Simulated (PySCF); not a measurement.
**[Tl(NCO)2]+: forces at shaken geometries**

How stiff is [Tl(NCO)2]+? Its atoms are displaced at random by several amounts. The structure is generated, not taken from experiment.

The runs use PySCF 2.14.0; PBE, Tl def2-SVP with ECP60, N def2-SVP, C def2-SVP, O def2-SVP; scalar-relativistic core potentials, no spin–orbit coupling.

3 further runs of the same task are left out: 2 for a known fault of the program, 1 that didn't finish.

### 1 Starting geometry

7 atoms, charge 1, spin multiplicity 1.

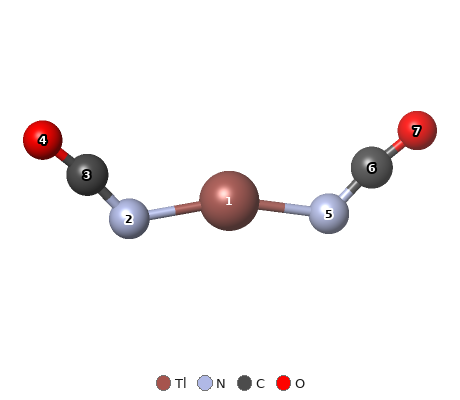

The geometry (thallium brown, nitrogen light blue, carbon dark grey, oxygen red); atoms are numbered from 1 in the order of the file.

Geometry (Å):

```
Tl    0.0000    0.0000    1.2191
N     2.0165    0.0000    1.5309
C     2.8751    0.0000    0.6192
O     3.7858    0.0000   -0.1076
N    -2.0165    0.0000    1.5309
C    -2.8751    0.0000    0.6192
O    -3.7858    0.0000   -0.1076
```

Formal oxidation states: Tl +3. An earlier session relaxed this geometry at PBE, Tl def2-SVP with ECP60, N def2-SVP, C def2-SVP, O def2-SVP (singlet, point group C2v).

Its energy there is -507.807583 Eh.

### 2 Atoms moved at random, σ = 0.03 Å

The input, run.py (the lines that set the calculation):

```python
mol = gto.M(atom='''
Tl    -0.01532    -0.00898     1.24367
N      2.03484    -0.03815     1.55959
C      2.82155     0.02127     0.62325
O      3.83154     0.03131    -0.12142
N     -2.03674     0.03290     1.50517
C     -2.85106    -0.03682     0.56875
O     -3.78482    -0.00154    -0.07504''',
    basis={'Tl': 'def2-SVP', 'N': 'def2-SVP', 'C': 'def2-SVP', 'O': 'def2-SVP'},
    ecp={'Tl': 'def2-SVP'},
    charge=1, spin=0)
mf = dft.RKS(mol, xc='PBE')
mf.grids.atom_grid = (50, 194)
mf = mf.density_fit()  # fitting sets: Tl def2-universal-JKFIT, N def2-universal-JKFIT, C def2-universal-JKFIT, O def2-universal-JKFIT
mf.conv_tol = 1e-08; mf.max_cycle = 55
mf.kernel(dm0)  # dm0: the density of the relaxed state
```

On the command line:

```console
OMP_NUM_THREADS=2 python run.py
```

Log:

```text
init E= -507.715097149887
  HOMO = -0.464574728961317  LUMO = -0.396775298029677  gap/eV = 1.84492
cycle= 1 E= -507.727466116578  delta_E= -0.0124  |g|= 0.458  |ddm|= 0.742
  HOMO = -0.348912947205747  LUMO = -0.341511694520559  gap/eV = 0.20140
cycle= 2 E= -505.7983255692  delta_E= 1.93  |g|= 2.44  |ddm|=  3.1
  HOMO = -0.451676986655038  LUMO = -0.370866870541374  gap/eV = 2.19896
cycle= 3 E= -507.75984743728  delta_E= -1.96  |g|= 0.334  |ddm|= 2.96
  HOMO = -0.453567564633037  LUMO = -0.382101490677574  gap/eV = 1.94469
cycle= 4 E= -507.768774690103  delta_E= -0.00893  |g|= 0.318  |ddm|= 0.619
  HOMO = -0.457083896452142  LUMO = -0.381868188228282  gap/eV = 2.04672
cycle= 5 E= -507.787816232425  delta_E= -0.019  |g|= 0.105  |ddm|= 0.249
  HOMO = -0.459079490416891  LUMO = -0.382718375575759  gap/eV = 2.07789
cycle= 6 E= -507.789915689794  delta_E= -0.0021  |g|= 0.0341  |ddm|= 0.0974
  HOMO = -0.459625926752816  LUMO = -0.381122884922782  gap/eV = 2.13618
cycle= 7 E= -507.790177984349  delta_E= -0.000262  |g|= 0.0217  |ddm|= 0.049
  HOMO = -0.459222524299366  LUMO = -0.381010603960615  gap/eV = 2.12825
cycle= 8 E= -507.790260193396  delta_E= -8.22e-05  |g|= 0.00837  |ddm|= 0.0193
  HOMO = -0.459862010622662  LUMO = -0.381255679184186  gap/eV = 2.13899
cycle= 9 E= -507.79027740629  delta_E= -1.72e-05  |g|= 0.00365  |ddm|= 0.014
  HOMO = -0.459889685415341  LUMO = -0.381332215238679  gap/eV = 2.13766
cycle= 10 E= -507.790281256677  delta_E= -3.85e-06  |g|= 0.000415  |ddm|= 0.00442
  HOMO = -0.459884929827969  LUMO = -0.381307824907726  gap/eV = 2.13819
cycle= 11 E= -507.790281286541  delta_E= -2.99e-08  |g|= 0.000234  |ddm|= 0.000674
  HOMO = -0.459870375031133  LUMO = -0.381303802886471  gap/eV = 2.13791
cycle= 12 E= -507.79028129877  delta_E= -1.22e-08  |g|= 6.03e-05  |ddm|= 0.000331
  HOMO = -0.459875694777225  LUMO = -0.381305561330525  gap/eV = 2.13800
cycle= 13 E= -507.790281300111  delta_E= -1.34e-09  |g|= 8.35e-06  |ddm|= 9.44e-05
  HOMO = -0.459877138155114  LUMO = -0.381305357814938  gap/eV = 2.13805
Extra cycle  E= -507.790281299915  delta_E= 1.96e-10  |g|= 2.93e-05  |ddm|= 4.27e-05
converged SCF energy = -507.790281299915
```

Run time: 5.3 s. Hardware: 2 threads of Arm Neoverse V1, shared host.

Result: E = -507.790281 Eh (+0.471 eV from the relaxed state), HOMO -12.51 eV, LUMO -10.38 eV, Mulliken charge on Tl1 +0.91 e, largest force component 6.829 eV/Å. 

```
atom      Fx      Fy  Fz (eV/Å)
 Tl1   0.324  -0.031      0.102
  N2  -1.615   0.011      1.000
  C3   6.829  -0.055     -4.705
  O4  -5.343   0.045      3.603
  N5   0.957  -0.146      0.651
  C6   1.604   0.352      1.748
  O7  -2.756  -0.177     -2.399
```

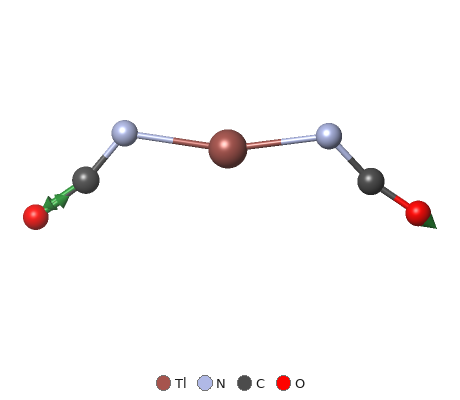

Forces as arrows, the longest for the largest force.

### 3 Atoms moved at random, σ = 0.15 Å

The input, run.py (the lines that set the calculation):

```python
mol = gto.M(atom='''
Tl     0.00388     0.06951     1.31903
N      1.89828    -0.28576     1.78437
C      2.83620    -0.14466     0.46807
O      3.82720     0.11273    -0.16725
N     -1.99182     0.00094     1.37337
C     -2.89475     0.24745     0.78206
O     -3.67899    -0.00020    -0.25568''',
    basis={'Tl': 'def2-SVP', 'N': 'def2-SVP', 'C': 'def2-SVP', 'O': 'def2-SVP'},
    ecp={'Tl': 'def2-SVP'},
    charge=1, spin=0)
mf = dft.RKS(mol, xc='PBE')
mf.grids.atom_grid = (50, 194)
mf = mf.density_fit()  # fitting sets: Tl def2-universal-JKFIT, N def2-universal-JKFIT, C def2-universal-JKFIT, O def2-universal-JKFIT
mf.conv_tol = 1e-08; mf.max_cycle = 55
mf.kernel(dm0)  # dm0: the density of the relaxed state
```

On the command line:

```console
OMP_NUM_THREADS=2 python run.py
```

Log:

```text
init E= -506.764302129733
  HOMO = -0.692405699782297  LUMO = -0.5733436896345  gap/eV = 3.23984
cycle= 1 E= -507.236955274235  delta_E= -0.473  |g|= 1.29  |ddm|=  2.2
  HOMO = -0.309523243083987  LUMO = -0.288220505512637  gap/eV = 0.57968
cycle= 2 E= -497.436833367107  delta_E=  9.8  |g|= 4.73  |ddm|= 5.56
  HOMO = -0.330617214595392  LUMO = -0.301258832032143  gap/eV = 0.79888
cycle= 3 E= -506.712868811947  delta_E= -9.28  |g|= 1.79  |ddm|= 4.78
  HOMO = -0.372953731334135  LUMO = -0.353436708797536  gap/eV = 0.53109
cycle= 4 E= -507.159982478833  delta_E= -0.447  |g|= 1.39  |ddm|= 2.43
  HOMO = -0.400277571537638  LUMO = -0.365680472224884  gap/eV = 0.94144
cycle= 5 E= -507.568384439229  delta_E= -0.408  |g|= 0.492  |ddm|= 1.42
  HOMO = -0.437872822873702  LUMO = -0.366007441763138  gap/eV = 1.95556
cycle= 6 E= -507.584860340812  delta_E= -0.0165  |g|= 0.43  |ddm|= 0.843
  HOMO = -0.425509451330965  LUMO = -0.363555325122963  gap/eV = 1.68586
cycle= 7 E= -507.622092736084  delta_E= -0.0372  |g|= 0.232  |ddm|= 0.492
  HOMO = -0.41938266307311  LUMO = -0.361968259592519  gap/eV = 1.56233
cycle= 8 E= -507.634539230669  delta_E= -0.0124  |g|= 0.0383  |ddm|= 0.233
  HOMO = -0.423145580823384  LUMO = -0.361507422195171  gap/eV = 1.67726
cycle= 9 E= -507.634840076451  delta_E= -0.000301  |g|= 0.0308  |ddm|= 0.0801
  HOMO = -0.421542675738  LUMO = -0.361085109135555  gap/eV = 1.64513
cycle= 10 E= -507.635036299697  delta_E= -0.000196  |g|= 0.00568  |ddm|= 0.0284
  HOMO = -0.421808474613144  LUMO = -0.361411619833662  gap/eV = 1.64348
cycle= 11 E= -507.635045292382  delta_E= -8.99e-06  |g|= 0.00223  |ddm|= 0.0107
  HOMO = -0.421893795697512  LUMO = -0.361391718691507  gap/eV = 1.64635
cycle= 12 E= -507.635046493833  delta_E= -1.2e-06  |g|= 0.000777  |ddm|= 0.00366
  HOMO = -0.421856198014722  LUMO = -0.361372024570498  gap/eV = 1.64586
cycle= 13 E= -507.63504662679  delta_E= -1.33e-07  |g|= 0.000165  |ddm|= 0.000865
  HOMO = -0.421867934310862  LUMO = -0.361377482910377  gap/eV = 1.64603
cycle= 14 E= -507.635046633707  delta_E= -6.92e-09  |g|= 3.55e-05  |ddm|= 0.000192
  HOMO = -0.421859359243417  LUMO = -0.36137575880627  gap/eV = 1.64584
Extra cycle  E= -507.635046630215  delta_E= 3.49e-09  |g|= 0.000129  |ddm|= 0.000151
converged SCF energy = -507.635046630215
```

Run time: 5.5 s. Hardware: 2 threads of Arm Neoverse V1, shared host.

It gives: E = -507.635047 Eh (+4.695 eV from the relaxed state), HOMO -11.48 eV, LUMO -9.83 eV, Mulliken charge on Tl1 +0.91 e, largest force component 15.921 eV/Å. 

```
atom       Fx      Fy  Fz (eV/Å)
 Tl1   -0.892   0.138     -0.279
  N2    5.664   0.232     -5.468
  C3    0.604   1.084      3.282
  O4   -4.591  -1.464      2.598
  N5   11.264  -2.061      9.388
  C6  -15.243  -0.539    -15.921
  O7    3.194   2.609      6.400
```

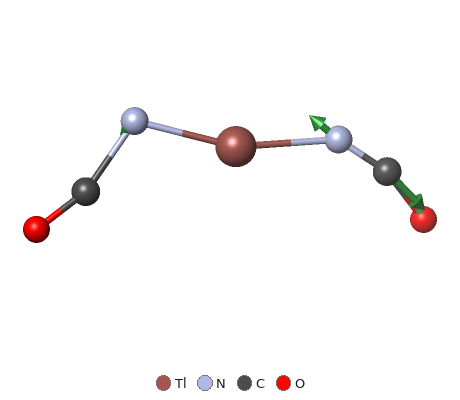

Forces as arrows, the longest for the largest force.

### 4 Atoms moved at random, σ = 0.1 Å

The input, run.py (the lines that set the calculation):

```python
mol = gto.M(atom='''
Tl     0.05614     0.01717     1.09167
N      2.10506     0.01316     1.53277
C      2.87524     0.19674     0.56815
O      3.80741    -0.10545    -0.09635
N     -2.07107    -0.07473     1.53251
C     -2.98408    -0.01036     0.73817
O     -3.78871    -0.03654    -0.06293''',
    basis={'Tl': 'def2-SVP', 'N': 'def2-SVP', 'C': 'def2-SVP', 'O': 'def2-SVP'},
    ecp={'Tl': 'def2-SVP'},
    charge=1, spin=0)
mf = dft.RKS(mol, xc='PBE')
mf.grids.atom_grid = (50, 194)
mf = mf.density_fit()  # fitting sets: Tl def2-universal-JKFIT, N def2-universal-JKFIT, C def2-universal-JKFIT, O def2-universal-JKFIT
mf.conv_tol = 1e-08; mf.max_cycle = 55
mf.kernel(dm0)  # dm0: the density of the relaxed state
```

On the command line:

```console
OMP_NUM_THREADS=2 python run.py
```

Log:

```text
init E= -507.573485466846
  HOMO = -0.485888956281091  LUMO = -0.449071678800543  gap/eV = 1.00185
cycle= 1 E= -507.71608679533  delta_E= -0.143  |g|= 0.424  |ddm|= 1.28
  HOMO = -0.360044386715994  LUMO = -0.352242399550416  gap/eV = 0.21230
cycle= 2 E= -506.904587907885  delta_E= 0.811  |g|= 1.61  |ddm|= 2.33
  HOMO = -0.449056366395983  LUMO = -0.379216442485493  gap/eV = 1.90044
cycle= 3 E= -507.72156377109  delta_E= -0.817  |g|= 0.439  |ddm|= 2.21
  HOMO = -0.446413037474496  LUMO = -0.394927679243402  gap/eV = 1.40099
cycle= 4 E= -507.768306200752  delta_E= -0.0467  |g|= 0.249  |ddm|= 0.766
  HOMO = -0.453548380525209  LUMO = -0.39805339720666  gap/eV = 1.51010
cycle= 5 E= -507.774703510652  delta_E= -0.0064  |g|= 0.156  |ddm|= 0.284
  HOMO = -0.455123328013756  LUMO = -0.40110161121747  gap/eV = 1.47001
cycle= 6 E= -507.78071281234  delta_E= -0.00601  |g|= 0.0457  |ddm|= 0.184
  HOMO = -0.456166877993354  LUMO = -0.400100183345007  gap/eV = 1.52565
cycle= 7 E= -507.78095729702  delta_E= -0.000244  |g|= 0.0297  |ddm|= 0.0647
  HOMO = -0.454109872711514  LUMO = -0.399033170961733  gap/eV = 1.49871
cycle= 8 E= -507.781204195969  delta_E= -0.000247  |g|= 0.00836  |ddm|= 0.0378
  HOMO = -0.454393499363447  LUMO = -0.399327695245432  gap/eV = 1.49842
cycle= 9 E= -507.781217743744  delta_E= -1.35e-05  |g|= 0.00327  |ddm|= 0.00914
  HOMO = -0.454551927739409  LUMO = -0.399416264324035  gap/eV = 1.50032
cycle= 10 E= -507.781220786801  delta_E= -3.04e-06  |g|= 0.000381  |ddm|= 0.00412
  HOMO = -0.45455035892824  LUMO = -0.39941359159408  gap/eV = 1.50035
cycle= 11 E= -507.781220829151  delta_E= -4.24e-08  |g|= 4.26e-05  |ddm|= 0.00053
  HOMO = -0.454550282249923  LUMO = -0.399414768104883  gap/eV = 1.50031
cycle= 12 E= -507.781220829534  delta_E= -3.83e-10  |g|= 1.91e-05  |ddm|= 7.42e-05
  HOMO = -0.454550713863682  LUMO = -0.399414376513786  gap/eV = 1.50034
Extra cycle  E= -507.78122082876  delta_E= 7.74e-10  |g|= 5.64e-05  |ddm|= 0.000101
converged SCF energy = -507.78122082876
```

It took 5 s on 2 threads of Arm Neoverse V1, shared host.

It gives: E = -507.781221 Eh (+0.717 eV from the relaxed state), HOMO -12.37 eV, LUMO -10.87 eV, Mulliken charge on Tl1 +0.90 e, largest force component 3.432 eV/Å. 

```
atom      Fx      Fy  Fz (eV/Å)
 Tl1  -1.517   0.120      0.505
  N2  -1.420   0.917      0.483
  C3   2.380  -2.650     -0.719
  O4  -0.820   1.616      0.004
  N5   3.314   0.029      2.479
  C6   1.495  -0.186     -0.364
  O7  -3.432   0.155     -2.388
```

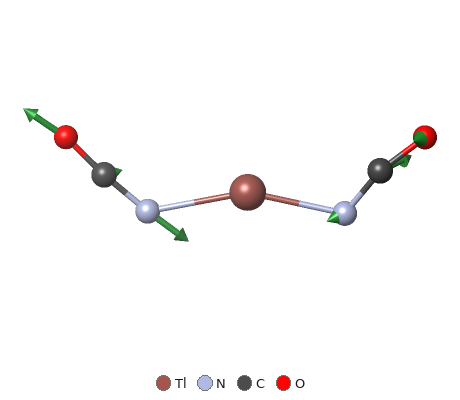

Forces as arrows, the longest for the largest force.

### 5 Results

| σ (Å) | energy rise (eV) | harmonic estimate −½ F·u (eV) | largest force component (eV/Å) |
| --- | --- | --- | --- |
| 0.03 | 0.471 | 0.433 | 6.83 |
| 0.15 | 4.695 | 3.783 | 15.92 |
| 0.1 | 0.717 | 0.709 | 3.43 |

Every displacement raises the energy. For a harmonic well the rise equals −½ F·u; the two differ by at most 19 % here (a move with σ = 0.15 Å), from anharmonicity, the grid and the small forces left at the relaxed point. The bases are small and lack diffuse functions. Spin–orbit coupling is left out.
